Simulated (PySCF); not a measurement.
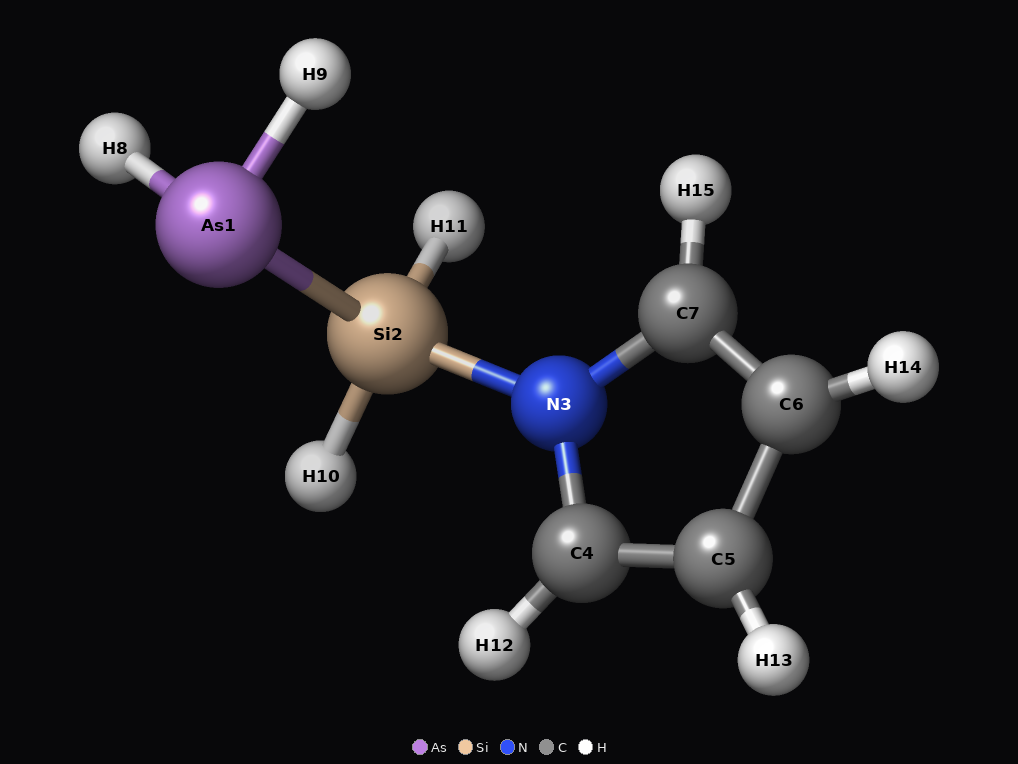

The geometry was computed by an optimisation with GFN2-xTB. No frequency run is at hand to confirm it as a minimum. Electric field gradients from the ground-state density, B3LYP/pcJ-1 (pcSseg-1 on As) (PySCF 2.14.0), non-relativistic apart from any core potentials.

Give the largest field-gradient component, the quadrupole coupling constant and the asymmetry for 75As at As1 (Q = 314 mb), 14N at N3 (Q = 20.44 mb), 2H at H8 (Q = 2.86 mb), 2H at H9 (Q = 2.86 mb).

```
atom  V_zz (a.u.)  e²qQ/h (MHz)     η
 As1       −1.969        −145.3  0.44
  N3       −0.410         −1.97  0.74
  H8        0.168         0.113  0.06
  H9        0.169         0.114  0.05
```

The geometry is semi-empirical. Around As, Si such bond lengths and angles can be off by a tenth of an ångström or more and by several degrees, and values that hang on the shape move with them.

Run time: the PySCF run behind this (15 atoms in its input) took 3.4 min of wall time on one thread of Arm Neoverse N1, with a peak memory of 1.2 GiB. The host was shared with other jobs, which can slow a run.
